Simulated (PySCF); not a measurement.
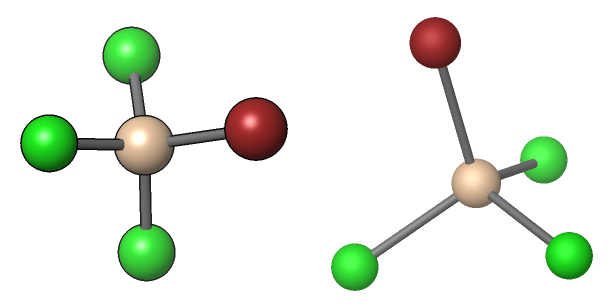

Both panels show the same species. Colours: chlorine green, silicon light orange, bromine red.

Computed geometry: PBE0-D3(BJ)/def2-SVP optimisation. No frequency run is at hand to confirm it as a minimum.

Describe the molecule.

It has 5 atoms: 1 silicon, 1 bromine and 3 chlorine (SiBrCl₃). As SMILES it reads `Cl[Si](Cl)(Cl)Br`. Coordination: 1 Si tetrahedral.

More results for the same structure follow; atom numbers are the same in all pictures, views and colours differ.

**Shape**

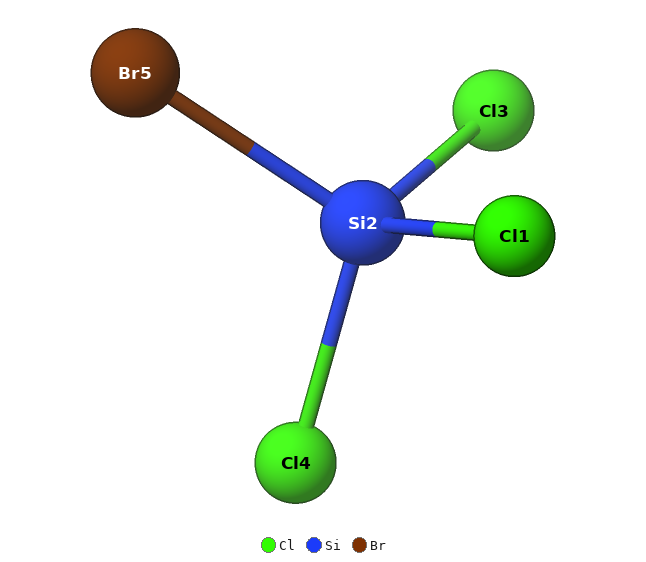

No frequency run is at hand to confirm it as a minimum.

Give these bond angles: Cl1–Si2–Cl3, Cl1–Si2–Br5.

```
      angle  degrees
Cl1–Si2–Cl3    109.4
Cl1–Si2–Br5    109.4
```

**NMR shielding**

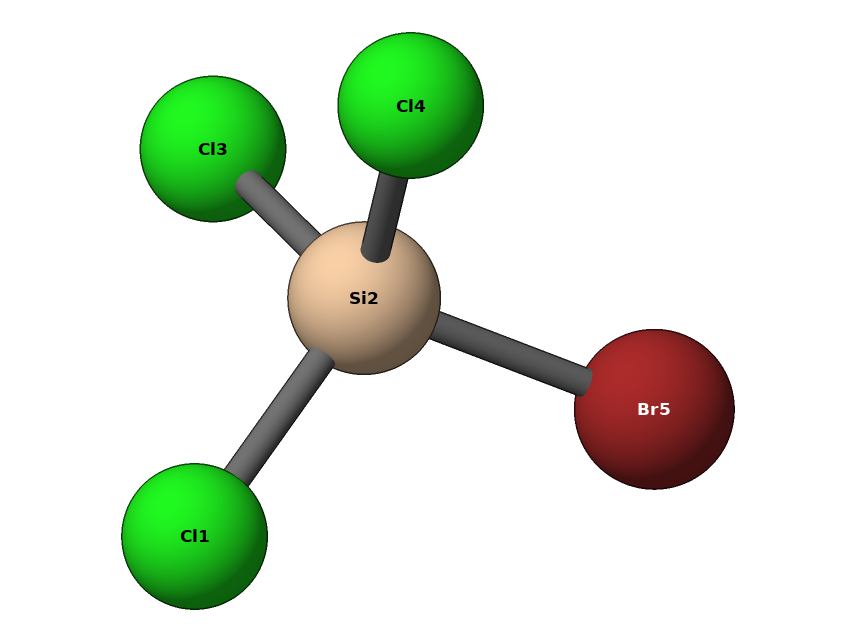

No frequency run is at hand to confirm it as a minimum. Properties computed with GIAO ωB97X-D/pcSseg-1 NMR shielding, non-relativistic, IEF-PCM chloroform (PySCF 2.14.0). Principal shieldings σ11 ≤ σ22 ≤ σ33, span Ω = σ33 − σ11, skew κ = 3(σiso − σ22)/Ω.

Give the shielding tensors of the Si atoms.

```tsv
atom	σ11	σ22	σ33	σiso	Ω	κ
Si2	312.3	313.6	330.3	318.7	18.1	0.86
```

Shieldings and span in ppm.

**Polarisability**

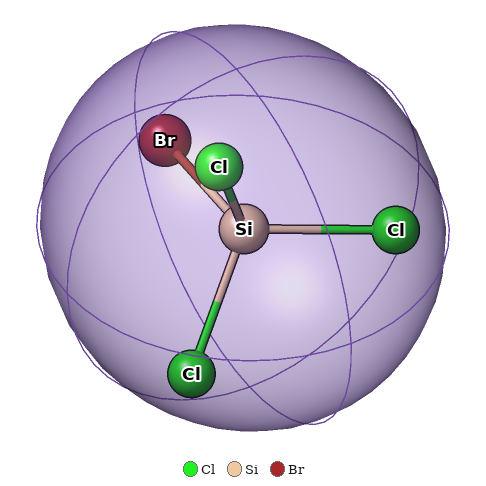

The ellipsoid shows the static dipole polarisability: its half-axes are proportional to the principal values. No frequency run is at hand to confirm it as a minimum. Level of theory: PBE0/def2-SVPD (PySCF 2.14.0).

**Give the principal values, the mean and the anisotropy.**

Principal values 82.0, 82.1, 89.5 bohr³; mean 84.5 bohr³ (12.52 Å³); anisotropy 7.5 bohr³, so the longest axis is 1.09 times the shortest.

**Quadrupole coupling**

No frequency run is at hand to confirm it as a minimum. Electric field gradients from the ground-state density, PBE0/pcSseg-1 in acetonitrile (IEF-PCM) (PySCF 2.14.0), non-relativistic apart from any core potentials.

Give the largest field-gradient component, the quadrupole coupling constant and the asymmetry for 35Cl at Cl1 (Q = −81.7 mb), 79Br at Br5 (Q = 313 mb).

```csv
atom,V_zz (a.u.),e²qQ/h (MHz),η
Cl1,2.473,−47.5,0.00
Br5,5.283,388.6,0.00
```

**Charges**

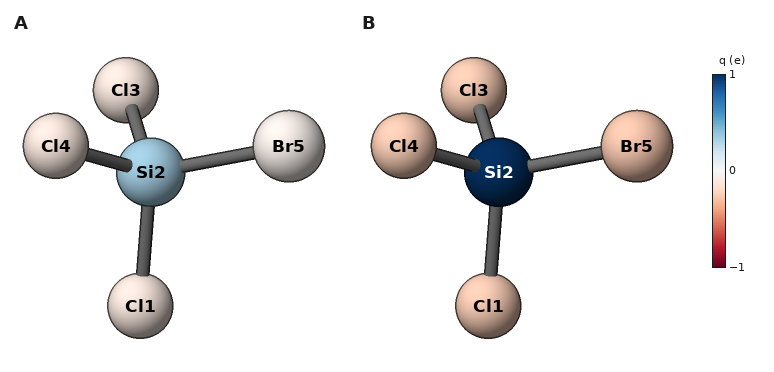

Atomic charges of one calculation by 2 schemes, on one colour scale. No frequency run is at hand to confirm it as a minimum. Method: PBE0/pcSseg-1 in acetonitrile (IEF-PCM) (PySCF 2.14.0).

**The schemes are Hirshfeld, Mulliken. Which panel shows which?**

A Hirshfeld, B Mulliken.

List the charges (e), one line for each set of equivalent atoms.

```csv
atom,Hirshfeld,Mulliken
"Cl1, Cl3, Cl4",−0.10,−0.25
Si2,0.34,1.00
Br5,−0.05,−0.26
```

Mulliken values depend strongly on the basis set and can even reverse the polarity of a bond.

Wall-clock times with 5 atoms in the input: PBE0/pcSseg-1 NMR shielding, 9 s; TDDFT PBE0/def2-SVPD, 11 s; wB97X-D/pcSseg-1 NMR shielding, 11 s; PBE0-D3(BJ)/def2-SVP geometry optimisation, 31 s. They ran on one thread (processor not recorded). The times give a sense of scale, and aren't a controlled comparison.
